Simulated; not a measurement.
**SrSiAg in the AlB2 type: phonon-mediated transition temperature**

Wanted: λ, ω_log and Tc of SrSiAg in the AlB2 type. The cell shown first is a relaxed one, from steps not shown here.

Program: an electronic-structure code. Level of theory: DFT PBE, scalar-relativistic, plane waves, PAW; PAW set soft_1. Results are calculated unless marked as measured.

The structure was built from a prototype and need not be the compound's stable phase.

## 1. The cell after earlier relaxation steps

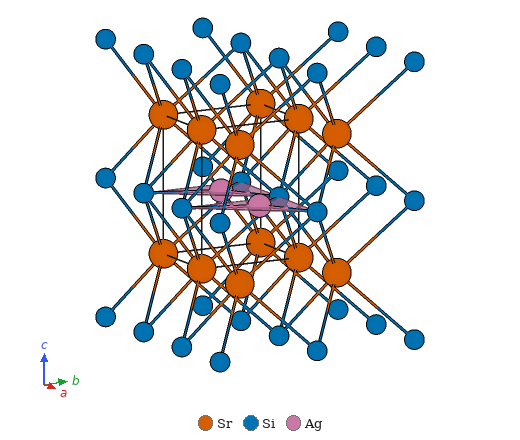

The cell as given, slightly off an axis (strontium orange, silicon blue, silver pink). 2×1×1 cells are drawn. Some periodic images of atoms are drawn too.

## 2. Resistivity: q 3×3×2, k 6×6×6, scattering 8×8×8

The run that gives the couplings also evaluates McMillan's and Allen and Dynes's formulas and, where asked, the Eliashberg equations, over a range of μ*.

Input file input.yaml:

```yaml
crystal:
  lattice:
    - [4.4378312586, 2.7366e-06, 0.0]
    - [-2.2189179992, 3.8432732394, 0.0]
    - [0.0, 0.0, 4.4447294157]
  atoms:
    - { symbol: Sr, position: [0.0, 0.0, 0.0] }
    - { symbol: Si, position: [0.3333333333, 0.6666666667, 0.5] }
    - { symbol: Ag, position: [0.6666666667, 0.3333333333, 0.5] }
kpoints:
  mp_grid: { grid: [6, 6, 6] }
hamiltonian:
  xc: pbe
  pseudopotentials: { kind: paw, paw: { folder: soft_1 } }
scf:
  occupations: { method: methfessel_paxton, width: 0.2 }
output:
  eigenvalues: true
phonons:
  method: dfpt
  qmesh: [3, 3, 2]
  temperatures: { t_max: 1000, t_step: 50 }
  qpath:
    path:
      - [[0.0, 0.0, 0.0], [0.5, 0.0, 0.0], [0.33333333, 0.33333333, 0.0], [0.0, 0.0, 0.0], [0.0, 0.0, 0.5], [0.5, 0.0, 0.5], [0.33333333, 0.33333333, 0.5], [0.0, 0.0, 0.5]]
      - [[0.5, 0.0, 0.5], [0.5, 0.0, 0.0]]
      - [[0.33333333, 0.33333333, 0.5], [0.33333333, 0.33333333, 0.0]]
    npoints: 10
  electrical_resistivity:
    mesh: [8, 8, 8]
    temperatures: [20.0, 50.0, 77.0, 100.0, 150.0, 200.0, 300.0, 400.0, 600.0, 800.0]
  superconductivity: { mesh: [8, 8, 8] }
```

Run with:

```bash
dft run input.yaml --threads 4 --pin off --max-ram 12288MiB --backend cpu --events-out ev --progress --plain --runs-dir out
```

Numbers of over 12 decimals in the logs are rounded to 6 here.

The log of the run:

```text
Engine: dft, aarch64-unknown-linux-gnu
Pseudopotentials: kind: paw
Pseudopotential: Sr, paw, valence charge 10, recommended cutoff 420 eV (normal), soft_1/Sr.paw
Pseudopotential: Si, paw, valence charge 4, recommended cutoff 420 eV (normal), soft_1/Si.paw
Pseudopotential: Ag, paw, valence charge 19, recommended cutoff 420 eV (normal), soft_1/Ag.paw
Functional definition: PBE
  parameter kappa = 0.804
  parameter beta = 0.066725
  exchange = pbe_x(kappa = kappa, mu = beta*pi^2/3)
  correlation = pbe_c(beta = beta)
Crystal: 3 atoms, lattice volume = 75.808 Å³
Basis set: ecut = 420 eV, 1509 PW (Γ), exchange–correlation on 60×60×60 points (8 copies of the dense FFT grid, shifted against one another)
Bands: 21, of which v1, the nominal top of the filled ones, is band 17 counted from 1 (16 counted from 0)
Symmetry: 12 space group operations
k-points: 28 of 216 (time reversal used)
Non-local potential: Sr, projectors of the file, l = 0: 3, l = 1: 2, l = 2: 2
Non-local potential: Si, projectors of the file, l = 0: 2, l = 1: 2, l = 2: 1
Non-local potential: Ag, projectors of the file, l = 0: 3, l = 1: 2, l = 2: 2, l = 3: 1
PAW form: soft (Blöchl's): semilocal exchange-correlation on the pseudo side does not see the compensation charge
PAW one-centre angular grid: Sr, 110 points (default); XC on 64 Gauss nodes
PAW one-centre angular grid: Si, 110 points (default); XC on 64 Gauss nodes
PAW one-centre angular grid: Ag, 590 points (default); XC on 64 Gauss nodes
Initial density: superposition of atomic densities (chi_scale 0.1, normalization cell, long waves kept (reshape's long-wave potential 0.00 eV rms))
Initial wavefunctions: pseudopotential atomic-orbital guess
Functional: x = pbe(κ = 0.804, μ = 0.219515), c = pbe(β = 0.066725)
SCF iter   1: F=—  HF=-11775.775440 eV  |F-HF|=—  |Δ(HF+E_count)|=         —  Δρ=1.51e-1  dr2=2.64e1  ethr=3.10e-3  ⟨swp⟩=7.6  Hψ=3555  notcnv=0
preconditioner: auto → Kerker (q_TF=auto, 2.375 Å⁻¹)  [metal: Δε(μ)=0.126 eV  Ē_g=9.607 eV  σ=0.200 eV  W_gap=0.49  n_scr=20 (ndim 8)  ℏωp=20.5 eV  f_vac=0.000  D(μ)=3.52/eV (n_scr^D=28)]
SCF iter   2: F=—  HF=-11772.880776 eV  |F-HF|=—  |Δ(HF+E_count)|=    2.89e0  S|Δr|=    0.00e0  Δρ=6.37e-2  dr2=5.90e0  ethr=3.10e-3  ⟨swp⟩=2.8  Hψ=1490  notcnv=0  defer=3
SCF iter   3: F=—  HF=-11771.866536 eV  |F-HF|=—  |Δ(HF+E_count)|=    1.01e0  S|Δr|=    0.00e0  Δρ=2.10e-2  dr2=8.20e-1  ethr=3.10e-3  ⟨swp⟩=2.9  Hψ=1160  notcnv=0  defer=5
SCF iter   4: F=—  HF=-11771.653175 eV  |F-HF|=—  |Δ(HF+E_count)|=   2.13e-1  S|Δr|=    0.00e0  Δρ=3.54e-3  dr2=1.90e-2  ethr=2.48e-3  ⟨swp⟩=3.0  Hψ=1101  notcnv=0  defer=3
SCF iter   5: F=—  HF=-11771.649135 eV  |F-HF|=—  |Δ(HF+E_count)|=   4.04e-3  S|Δr|=    0.00e0  Δρ=1.14e-3  dr2=1.27e-3  ethr=5.76e-5  ⟨swp⟩=2.1  Hψ=844  notcnv=0  defer=3
SCF iter   6: F=—  HF=-11771.649283 eV  |F-HF|=—  |Δ(HF+E_count)|=   1.47e-4  S|Δr|=    0.00e0  Δρ=2.22e-4  dr2=6.42e-5  ethr=3.84e-6  ⟨swp⟩=2.0  Hψ=799  notcnv=0  defer=3
SCF iter   7: F=—  HF=-11771.649290 eV  |F-HF|=—  |Δ(HF+E_count)|=   7.70e-6  S|Δr|=    0.00e0  Δρ=6.06e-5  dr2=3.51e-6  ethr=1.94e-7  ⟨swp⟩=2.0  Hψ=887  notcnv=0  defer=3
SCF iter   8: F=—  HF=-11771.649291 eV  |F-HF|=—  |Δ(HF+E_count)|=   1.01e-6  S|Δr|=    0.00e0  Δρ=2.37e-5  dr2=1.02e-6  ethr=1.06e-8  ⟨swp⟩=2.6  Hψ=930  notcnv=0  defer=3
SCF iter   9: F=—  HF=-11771.649291 eV  |F-HF|=—  |Δ(HF+E_count)|=   2.60e-8  S|Δr|=    0.00e0  Δρ=9.33e-6  dr2=1.53e-7  ethr=3.10e-9  ⟨swp⟩=2.1  Hψ=695  notcnv=0  defer=3
SCF iter  10: F=—  HF=-11771.649291 eV  |F-HF|=—  |Δ(HF+E_count)|=   1.25e-8  S|Δr|=    0.00e0  Δρ=2.61e-6  dr2=7.98e-9  ethr=4.63e-10  ⟨swp⟩=2.4  Hψ=777  notcnv=0  defer=3
[...]
the search or the solves at the SCF's close seem to have found levels that the self-consistency loop had missed (the run counts 1). By its estimate they hold under 1e-12 electrons; where the run keeps them, the occupations were computed again with them
SCF 1 converged in 13 iterations: F = -11771.649291 eV  dr2 = 2.70e-12
  greatest PAW one-centre occupation: 1.002 electrons in one spin orbital (limit 2), on the Ag atom at site 2 (counted from 0), in its partial waves of l = 0
phonons: the bands overlap, so this run is a metal and interpolates without the dipole-dipole term. If the crystal is really an insulator or semiconductor, its LO-TO splitting is missing
NSCF: frozen V_eff on 28 k-points
WARN: eigensolver did not converge (k=19): 1 band(s) unlocked after 2 eigensolves, warm-restarted (20 sweeps on the last) at ethr=1.20e-12 eV (storage-precision floor; scheduled 1.00e-12 eV) (lowest unlocked band 20, counted from 0; max residual 1.07e-5 eV among the unlocked bands, 1.07e-5 eV over every band; other slots of this pass that fall short are told together in one closing line; warning suppressed until the next SCF loop or pass starts)
WARN: eigensolver did not converge in 2 slots of this pass, the one above among them; of largest residual over every band (k=19): 1 band(s) unlocked (lowest unlocked band 20, counted from 0; max residual 1.07e-5 eV among the unlocked bands, 1.07e-5 eV over every band); of lowest unlocked band (k=19): band 20
NSCF: frozen V_eff on 80 k-points
DFPT response loops at q = (0, 0, 0) (fractional): preconditioner auto → Kerker (q_TF=auto, 2.375 Å⁻¹) (partly filled bands, converged f_vac=0.000); β = 1.00, the filter's whole step (`scf.mixing.beta` (0.50) is not read by the response loops under this deck's `scf.mixing.preconditioner`; to damp them name `kerker` or `kerker_dos`, under which they read `scf.mixing.beta`, and type it under 1.00, their step now; both keys bind the ground state too); Broyden in place of MSR1
NSCF: frozen V_eff on 160 k-points
DFPT response loops at q = (0, 0, -0.5) (fractional): mixed as the last ones told, above
NSCF: frozen V_eff on 288 k-points
DFPT response loops at q = (0, 0.333333, 0) (fractional): mixed as the last ones told, above
NSCF: frozen V_eff on 288 k-points
DFPT response loops at q = (0, 0.333333, -0.5) (fractional): mixed as the last ones told, above
NSCF: frozen V_eff on 288 k-points
DFPT response loops at q = (0.333333, 0.333333, 0) (fractional): mixed as the last ones told, above
NSCF: frozen V_eff on 288 k-points
DFPT response loops at q = (0.333333, 0.333333, -0.5) (fractional): mixed as the last ones told, above
[...]
SCF iter   4: F=—  HF=-11771.653175 eV  |F-HF|=—  |Δ(HF+E_count)|=   2.13e-1  S|Δr|=    0.00e0  Δρ=3.54e-3  dr2=1.90e-2  ethr=2.48e-3  ⟨swp⟩=3.0  Hψ=1101  notcnv=0  defer=3
[...]
150.00      2.0611e1              no      1.1579e1      1.1579e1      3.8676e1        2.2299e1          1.7833e1
    200.00      2.8546e1              no      1.6374e1      1.6374e1      5.2892e1        3.0650e1          2.4698e1
    300.00      4.3111e1              no      2.5213e1      2.5213e1      7.8907e1        4.6158e1          3.7250e1
    400.00      5.6734e1              no      3.3554e1      3.3554e1      1.0309e2        6.0761e1          4.9009e1
    600.00      8.2493e1              no      4.9771e1      4.9771e1      1.4794e2        8.8547e1          7.1462e1
    800.00      1.0700e2              no      6.5915e1      6.5916e1      1.8916e2        1.1512e2          9.3182e1
  mean free path at 20 K (of a tensor a third of its trace): 2066 nm by what each carries, 1328 by the Fermi surface alone
  Hall coefficient in a weak field at 20 K (a third of the trace): 7.684e-10 m³/C (how far it moves between the two finest meshes is not known); by each state's relaxation time: 8.927e-10 m³/C; by a constant relaxation time: 3.613e-10 m³/C
  mean free path at 50 K (of a tensor a third of its trace): 94.9 nm by what each carries, 73.7 by the Fermi surface alone
  Hall coefficient in a weak field at 50 K (a third of the trace): 5.347e-10 m³/C (how far it moves between the two finest meshes is not known); by each state's relaxation time: 4.858e-10 m³/C; by a constant relaxation time: 3.614e-10 m³/C
  mean free path at 77 K (of a tensor a third of its trace): 36.5 nm by what each carries, 30.1 by the Fermi surface alone
  Hall coefficient in a weak field at 77 K (a third of the trace): 4.838e-10 m³/C (how far it moves between the two finest meshes is not known); by each state's relaxation time: 4.226e-10 m³/C; by a constant relaxation time: 3.604e-10 m³/C
  mean free path at 100 K (of a tensor a third of its trace): 23.0 nm by what each carries, 19.3 by the Fermi surface alone
  Hall coefficient in a weak field at 100 K (a third of the trace): 4.644e-10 m³/C (how far it moves between the two finest meshes is not known); by each state's relaxation time: 4.020e-10 m³/C; by a constant relaxation time: 3.595e-10 m³/C
  mean free path at 150 K (of a tensor a third of its trace): 12.7 nm by what each carries, 10.9 by the Fermi surface alone
  Hall coefficient in a weak field at 150 K (a third of the trace): 4.415e-10 m³/C (how far it moves between the two finest meshes is not known); by each state's relaxation time: 3.809e-10 m³/C; by a constant relaxation time: 3.579e-10 m³/C
  mean free path at 200 K (of a tensor a third of its trace): 8.91 nm by what each carries, 7.77 by the Fermi surface alone
  Hall coefficient in a weak field at 200 K (a third of the trace): 4.297e-10 m³/C (how far it moves between the two finest meshes is not known); by each state's relaxation time: 3.705e-10 m³/C; by a constant relaxation time: 3.567e-10 m³/C
  mean free path at 300 K (of a tensor a third of its trace): 5.75 nm by what each carries, 5.07 by the Fermi surface alone
  Hall coefficient in a weak field at 300 K (a third of the trace): 4.188e-10 m³/C (how far it moves between the two finest meshes is not known); by each state's relaxation time: 3.605e-10 m³/C; by a constant relaxation time: 3.554e-10 m³/C
  mean free path at 400 K (of a tensor a third of its trace): 4.31 nm by what each carries, 3.82 by the Fermi surface alone
  Hall coefficient in a weak field at 400 K (a third of the trace): 4.143e-10 m³/C (how far it moves between the two finest meshes is not known); by each state's relaxation time: 3.563e-10 m³/C; by a constant relaxation time: 3.551e-10 m³/C
  mean free path at 600 K (of a tensor a third of its trace): 2.89 nm by what each carries, 2.58 by the Fermi surface alone
  Hall coefficient in a weak field at 600 K (a third of the trace): 4.114e-10 m³/C (how far it moves between the two finest meshes is not known); by each state's relaxation time: 3.535e-10 m³/C; by a constant relaxation time: 3.563e-10 m³/C
  mean free path at 800 K (of a tensor a third of its trace): 2.19 nm by what each carries, 1.96 by the Fermi surface alone
  Hall coefficient in a weak field at 800 K (a third of the trace): 4.111e-10 m³/C (how far it moves between the two finest meshes is not known); by each state's relaxation time: 3.535e-10 m³/C; by a constant relaxation time: 3.581e-10 m³/C
  the resistivity times a path that all electrons share, by the Fermi surface of the deck's mesh alone (a third of the trace): 1.641e-15 Ω·m²
  not converged in the mesh (λ; λ_tr; the resistivity at 20 K by 82.77 %; the resistivity at 50 K by 55.79 %; the resistivity at 77 K by 50.62 %; the resistivity at 100 K by 49.99 %; the resistivity at 150 K by 51.16 %; the resistivity at 200 K by 52.97 %; the resistivity at 300 K by 56.04 %; the resistivity at 400 K by 57.79 %; the resistivity at 600 K by 57.60 %; the resistivity at 800 K by 54.11 %): between neighb [...]
  vibrations of 18 cells: unjudged by the run; compare a larger repeat
  the changes of the potential over all sites missed a rigid shift's by 0.00 % (the site terms' by 0.03 %)
  at the force constants' own smearing the fine mesh and the k-points of their solves give squared frequencies that differ by 28.3 % of the larger at the most, at (0.3333, 0.3333, -0.5)
--- Superconductivity: potentials and phonons of a 3×3×2 supercell ---
           mesh         λ    ħω_log (meV)  μ* declared at (meV)
          8×8×8    0.5665          11.237               15.359
          4×4×4    0.3917          13.061               17.260
  λ by the species' shares of the modes' patterns: Sr 0.1929, Si 0.1957, Ag 0.1780
  with the Fermi level up to 34.3 meV (the hardest mode) off, states and modes as they are: density of states 0.8118 to 2.2048 /eV of one spin and cell, λ 0.5097 to 0.7673
  transition temperature on the deck's mesh (K), isotropic and anisotropic, restricted to the Fermi surface (FSR) and over the full bandwidth (FBW), and the last with the density of states resolved in a narrower window:
        μ*   McMillan   Allen–Dynes      iso. FSR      iso. FBW    aniso. FSR    aniso. FBW  narrow window
      0.08      3.109         3.211         2.872         2.957         3.663         3.645          3.639
      0.10      2.489         2.562         2.224         2.273         3.033         3.001          2.997
      0.12      1.934         1.985         1.674         1.699         2.490         2.451          2.449
      0.13      1.682         1.725         1.435         1.451         2.250         2.210          2.209
      0.14      1.449         1.484         1.219         1.228         2.030         1.990          1.990
      0.16      1.039         1.062         0.854         0.855         1.648         1.608          1.610
      0.20      0.445         0.453         0.361         0.358         1.082         1.050          1.054
  isotope coefficients −∂ln Tc/∂ln M under μ* = 0.13, the force constants as they are, of the isotropic transitions restricted to the Fermi surface and over the full bandwidth: Sr 0.138 and 0.144, Si 0.140 and 0.154, Ag 0.089 and 0.093
  gaps at the Fermi level over the full bandwidth under μ* = 0.1, 0.750 K: 0.146 to 0.572 meV
  gaps at the Fermi level over the full bandwidth under μ* = 0.13, 0.552 K: 0.069 to 0.419 meV
  gaps at the Fermi level over the full bandwidth under μ* = 0.16, 0.402 K: 0.018 to 0.303 meV
  not converged in the mesh (λ, the transition temperature): between neighbouring meshes, the two finest first, λ moves by 30.87 % and the anisotropic transition temperature over the full bandwidth at μ* = 0.13 by 86.40 %; converged means that the two finest part by at most 2.00 % and 5.00 %
  vibrations of 18 cells: unjudged by the run; compare a larger repeat
  the changes of the potential over all sites missed a rigid shift's by 0.00 % (the site terms' by 0.03 %)
  at the force constants' own smearing the fine mesh and the k-points of their solves give squared frequencies that differ by 28.3 % of the larger at the most, at (0.3333, 0.3333, -0.5)
[key lines of the parts left out:]
SCF converged after 13 iterations
Free energy (F): -11771.649291 eV
Fermi energy:    9.034973 eV
```

Elapsed: 9 min, on 4 threads of Arm Neoverse V1, shared host; peak memory 4.4 GiB.

Reading the cycles: dr2 is the Hartree energy of the density residual (eV), the measure of convergence; HF is the Harris–Foulkes estimate of the energy, which meets the free energy F at convergence.

This step gave:

```
volume per atom                                                                : 25.27 Å³/atom
metallic on mesh                                                               : yes
gap on the k-mesh                                                              : 0 eV
zero point energy                                                              : 0.07472 eV/cell
share of imaginary modes in the plain interpolation between solved wavevectors : 0
highest frequency, solved or plainly interpolated                              : 285.5 cm⁻¹
Debye temperature (second moment)                                              : 282 K
resistivity at 300 K                                                           : 43.11 μΩ cm, mean of the axes
coupling constant λ                                                            : 0.5665
density of states at the Fermi level                                           : 0.9176 states/eV a spin and cell
log mean phonon energy ħω_log                                                  : 11.24 meV
transport coupling constant λ_tr                                               : 0.4983, 0.4983, 1.018 (xx, yy, zz)
Drude plasma energy                                                            : 4.621, 4.621, 3.852 eV (xx, yy, zz)
resistivity times mean free path                                               : 16.6, 16.6, 16.01 × 10⁻¹⁶ Ω m² (xx, yy, zz)
second-moment phonon energy ħω₂                                                : 15.36 meV
```

Transition temperatures:

```tsv
μ*	McMillan Tc (K)	Allen–Dynes Tc (K)	isotropic Fermi-surface Tc (K)	isotropic full bandwidth Tc (K)	anisotropic Fermi-surface Tc (K)	anisotropic full bandwidth Tc (K)	anisotropic narrow window Tc (K)
0.08	3.11	3.21	2.87	2.96	3.66	3.64	3.64
0.1	2.49	2.56	2.22	2.27	3.03	3	3
0.12	1.93	1.99	1.67	1.7	2.49	2.45	2.45
0.13	1.68	1.73	1.44	1.45	2.25	2.21	2.21
0.14	1.45	1.48	1.22	1.23	2.03	1.99	1.99
0.16	1.04	1.06	0.854	0.855	1.65	1.61	1.61
0.2	0.445	0.453	0.361	0.358	1.08	1.05	1.05
```

(Continued in part 2 of 2.)

[Logs are printed without paths, hosts, clocks, repeated set-up lines and the standing remarks that a program may print on its own settings, such as how far it seeks lower states.]

[Hosts, paths, dates, database ids (printed as entryN), source tags and the programs' standing remarks are cut or masked in the printed files.]
